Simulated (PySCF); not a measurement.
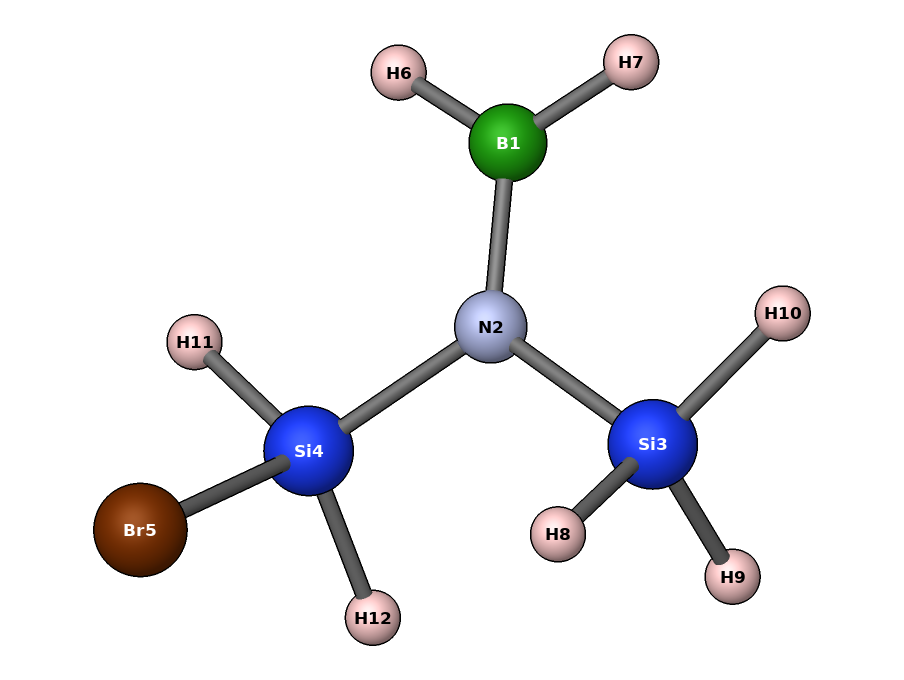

The questions are on isotropic NMR shieldings of the H atoms. The geometry was computed by an optimisation with GFN2-xTB. No frequency run is at hand to confirm it as a minimum. Properties computed with GIAO PBE0/pcSseg-1 NMR shielding, non-relativistic, gas phase (PySCF 2.14.0).

List the isotropic NMR shieldings of the H atoms.

```tsv
atom	σ (ppm)
H6	26.24
H7	26.28
H8	26.42
H9	26.75
H10	26.87
H11	25.92
H12	25.91
```

The geometry is semi-empirical. Around B, Br, Si such bond lengths and angles can be off by a tenth of an ångström or more and by several degrees, and values that hang on the shape move with them.

Time and hardware: the PBE0/pcSseg-1 NMR shielding run behind this (12 atoms in its input) took 17 s on one thread (processor not recorded).
